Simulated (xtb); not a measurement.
# GFN2-xTB run of Ge5H12 (SMILES [GeH3][GeH2][GeH2][GeH2][GeH3])

We compute a structure relaxation of Ge5H12. 

The calculation is run with xtb 6.7.1.

5 further runs of the same task are left out: 5 set aside as unsound or not needed.

## (1) The system as given

Ge5H12 has 17 atoms, charge 0, and is taken as a singlet. As SMILES, `[GeH3][GeH2][GeH2][GeH2][GeH3]`. All atoms were displaced at random from a relaxed shape. The run starts from this shape.

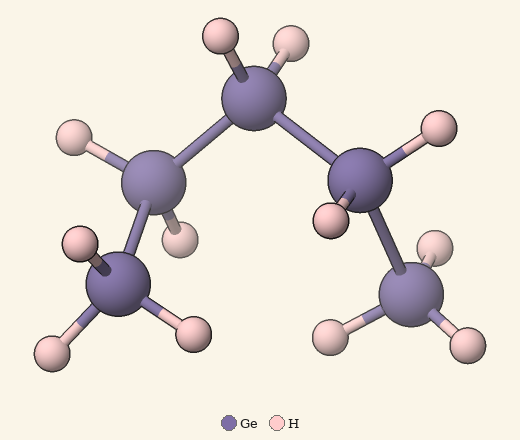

Viewed from a chosen angle; germanium purple, hydrogen pink.

## (2) A structure relaxation at GFN2-xTB

The input, .CHRG:

```
0
```

The input, .UHF:

```
0
```

The input, start.xyz:

```xyz
17

Ge    -1.969640     0.814780     1.538220
Ge     0.354280     1.439040     1.321540
Ge     1.629420    -0.386460     0.963280
Ge     0.604430    -1.722680    -0.729030
Ge     0.077350    -0.367660    -2.851160
H     -2.247930    -0.121230     2.808780
H     -3.070130     1.958170     1.710460
H     -2.477090     0.030490     0.313720
H      0.790370     2.318570     2.540270
H      0.312060     2.491990     0.088580
H      3.085880    -0.006250     0.534800
H      1.773260    -1.281370     2.278750
H     -0.702390    -2.377960    -0.224250
H      1.533320    -2.893020    -1.212670
H     -0.654070    -1.194210    -3.750280
H     -0.790610     0.700800    -2.235610
H      1.415290     0.273770    -3.222720
```

Started as:

```console
$ xtb start.xyz --opt lax > run.log
```

The program printed:

```text
* xtb version 6.7.1
[...]
          :  # basis functions                  62          :
[...]
          :  # electrons                        32          :
[...]
          :  Hamiltonian                  GFN2-xTB          :
[...]
          :  net charge                          0          :
          :  unpaired electrons                  0          :
[...]
   *** convergence criteria satisfied after 14 iterations ***
[...]
   *** GEOMETRY OPTIMIZATION CONVERGED AFTER 15 ITERATIONS ***
[...]
   *** convergence criteria satisfied after 3 iterations ***
[...]
         ::                     SUMMARY                     ::
         :::::::::::::::::::::::::::::::::::::::::::::::::::::
         :: total energy             -15.762299823507 Eh    ::
         :: gradient norm              0.002223313414 Eh/a0 ::
         :: HOMO-LUMO gap              5.250389323480 eV    ::
         ::.................................................::
         :: SCC energy               -15.847327924823 Eh    ::
         :: -> isotropic ES           -0.009495066388 Eh    ::
         :: -> anisotropic ES          0.002393110318 Eh    ::
         :: -> anisotropic XC          0.004733983270 Eh    ::
         :: -> dispersion             -0.014286358797 Eh    ::
         :: repulsion energy           0.085028101316 Eh    ::
         :: add. restraining           0.000000000000 Eh    ::
         :: total charge               0.000000000000 e     ::
         :::::::::::::::::::::::::::::::::::::::::::::::::::::
[...]
        16        2.0000           -0.3901994             -10.6179 (HOMO)
        17                         -0.1972511              -5.3675 (LUMO)
[...]
     #   Z          covCN         q      C6AA      α(0)
     1  32 Ge       3.768     0.082   170.104    23.410
     2  32 Ge       3.773     0.089   169.945    23.399
     3  32 Ge       3.769     0.089   169.964    23.400
     4  32 Ge       3.775     0.089   169.947    23.399
     5  32 Ge       3.767     0.083   170.097    23.410
     6   1 H        0.938    -0.028     3.587     2.961
     7   1 H        0.938    -0.028     3.582     2.959
     8   1 H        0.937    -0.033     3.702     3.008
     9   1 H        0.935    -0.041     3.880     3.080
    10   1 H        0.935    -0.044     3.946     3.106
    11   1 H        0.934    -0.041     3.878     3.079
    12   1 H        0.935    -0.041     3.865     3.074
    13   1 H        0.934    -0.044     3.941     3.104
    14   1 H        0.935    -0.040     3.860     3.072
[...]
     #   Z sym  total        # sym  WBO       # sym  WBO       # sym  WBO
 ---------------------------------------------------------------------------
     1  32 Ge   3.435 --     7 H    0.856     8 H    0.856     6 H    0.856
                             2 Ge   0.702
     2  32 Ge   3.375 --    10 H    0.841     9 H    0.837     1 Ge   0.702
                             3 Ge   0.664
     3  32 Ge   3.315 --    11 H    0.839    12 H    0.839     4 Ge   0.667
                             2 Ge   0.664
     4  32 Ge   3.382 --    13 H    0.840    14 H    0.837     5 Ge   0.703
                             3 Ge   0.667
     5  32 Ge   3.430 --    17 H    0.856    15 H    0.856    16 H    0.855
                             4 Ge   0.703
     6   1 H    0.998 --     1 Ge   0.856
     7   1 H    0.981 --     1 Ge   0.856
     8   1 H    0.999 --     1 Ge   0.856
[...]
molecular dipole:
                 x           y           z       tot (Debye)
 q only:        0.029      -0.017       0.039
   full:        0.100      -0.048       0.092       0.366
molecular quadrupole (traceless):
[...]
          | TOTAL ENERGY              -15.762299823507 Eh   |
          | GRADIENT NORM               0.002223313414 Eh/α |
          | HOMO-LUMO GAP               5.250389323480 eV   |
           -------------------------------------------------
[...]
```

Standard error:

```text
normal termination of xtb
```

Wall time 0.82 s (1 thread of Intel Xeon at 2.50GHz (Skylake/Cascade Lake), shared host).

The path in brief:

| step | energy from the first frame kept (eV) |
| --- | --- |
| 0 | 0.0000 |
| 1 | -0.5108 |
| 2 | -0.7180 |
| 3 | -0.7809 |
| 4 | -0.8040 |
| 5 | -0.8058 |
| 6 | -0.8096 |
| 7 | -0.8108 |
| 8 | -0.8128 |
| 9 | -0.8161 |
| 10 | -0.8187 |
| 11 | -0.8215 |
| 12 | -0.8236 |
| 13 | -0.8250 |
| 14 | -0.8255 |

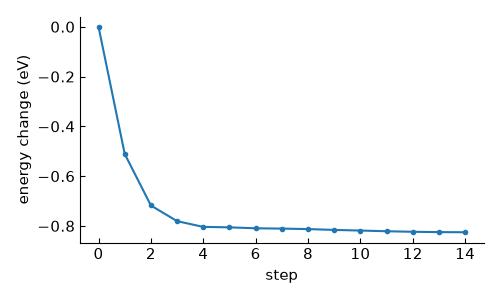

Energy along the run.

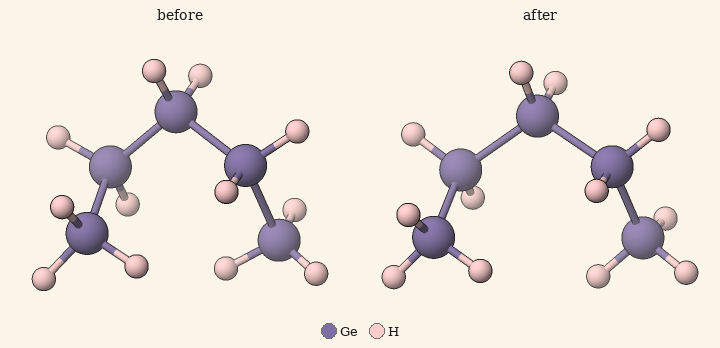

Before and after, at one scale.

After the run. Bond lengths: Ge1–Ge2 2.379 Å, Ge2–Ge3 2.400 Å, Ge3–Ge4 2.395 Å, Ge4–Ge5 2.377 Å, Ge1–H6 1.499 Å, Ge1–H7 1.498 Å, Ge1–H8 1.503 Å, Ge2–H9 1.513 Å, Ge2–H10 1.514 Å, Ge3–H11 1.516 Å, Ge3–H12 1.513 Å, Ge4–H13 1.515 Å, Ge4–H14 1.513 Å, Ge5–H15 1.500 Å, Ge5–H16 1.506 Å, Ge5–H17 1.502 Å. Some angles: Ge1–Ge2–Ge3 116.5°, Ge2–Ge3–Ge4 114.3°, Ge3–Ge4–Ge5 114.9°, Ge1–Ge2–H9 110.3°, Ge1–Ge2–H10 108.0°, Ge3–Ge2–H9 110.7°, Ge3–Ge2–H10 108.5°, Ge2–Ge1–H6 113.7°, Ge2–Ge1–H7 113.9°, Ge2–Ge1–H8 112.3°.

## (3) Results

Level: GFN2-xTB.

| quantity | value |
| --- | --- |
| total energy at the end | -15.76230 Eh |
| dipole moment | 0.37 D |
| HOMO energy | -10.62 eV |
| LUMO energy | -5.37 eV |
| HOMO–LUMO gap | 5.25 eV |
| dispersion energy | -37.51 kJ/mol |
| mean polarisability (D4 model) | 153.4 bohr³ |

At the final geometry: Bond lengths: Ge1–Ge2 2.379 Å, Ge2–Ge3 2.400 Å, Ge3–Ge4 2.395 Å, Ge4–Ge5 2.377 Å, Ge1–H6 1.499 Å, Ge1–H7 1.498 Å, Ge1–H8 1.503 Å, Ge2–H9 1.513 Å, Ge2–H10 1.514 Å, Ge3–H11 1.516 Å, Ge3–H12 1.513 Å, Ge4–H13 1.515 Å, Ge4–H14 1.513 Å, Ge5–H15 1.500 Å, Ge5–H16 1.506 Å, Ge5–H17 1.502 Å. Some angles: Ge1–Ge2–Ge3 116.5°, Ge2–Ge3–Ge4 114.3°, Ge3–Ge4–Ge5 114.9°, Ge1–Ge2–H9 110.3°, Ge1–Ge2–H10 108.0°, Ge3–Ge2–H9 110.7°, Ge3–Ge2–H10 108.5°, Ge2–Ge1–H6 113.7°, Ge2–Ge1–H7 113.9°, Ge2–Ge1–H8 112.3°. The optimisation took 15 steps and changed the energy by -0.826 eV.
